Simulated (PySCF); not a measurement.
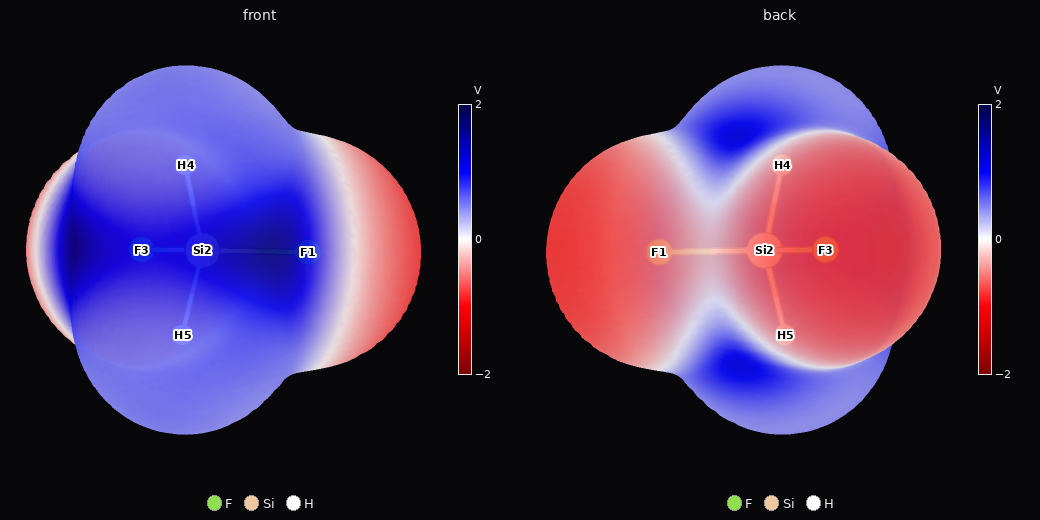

Figure 1: F$_{2}$H$_{2}$Si (SMILES F[SiH2]F). The molecular electrostatic potential painted on the density surface at 0.001 e/bohr³, seen from the front and from behind; red is negative and blue positive.

Geometry: PBE0-D3(BJ)/def2-SVP.

Computed with DFT single point, gas phase, functional M06-2X (PySCF).

```yaml
atoms:
  - { symbol: F, position_ang: [-1.1526, -1.0297, -0.3004] }
  - { symbol: Si, position_ang: [-0.0046, 0.0598, 0.0018] }
  - { symbol: F, position_ang: [1.4074, -0.7163, 0.0313] }
  - { symbol: H, position_ang: [-0.2517, 0.6465, 1.3385] }
  - { symbol: H, position_ang: [0.0196, 1.0414, -1.1065] }
```

Question: Which sites attract a positive test charge, and which a negative one?

Answer: A positive charge is drawn to the negative regions and a negative charge to the positive ones. The most negative region (about −0.8 V, or −18 kcal/mol for a unit charge) lies over F1 and F3, the most positive (about +1.6 V, or +37 kcal/mol for a unit charge) over Si2.

Question: What dipole moment does the calculation give?

Answer: Its dipole moment is 1.75 D.

Cost: the PySCF run behind this (5 atoms in its input) took 4.8 s of wall time on one thread of Arm Neoverse V1, with a peak memory of 0.46 GiB. The host was shared with other jobs.
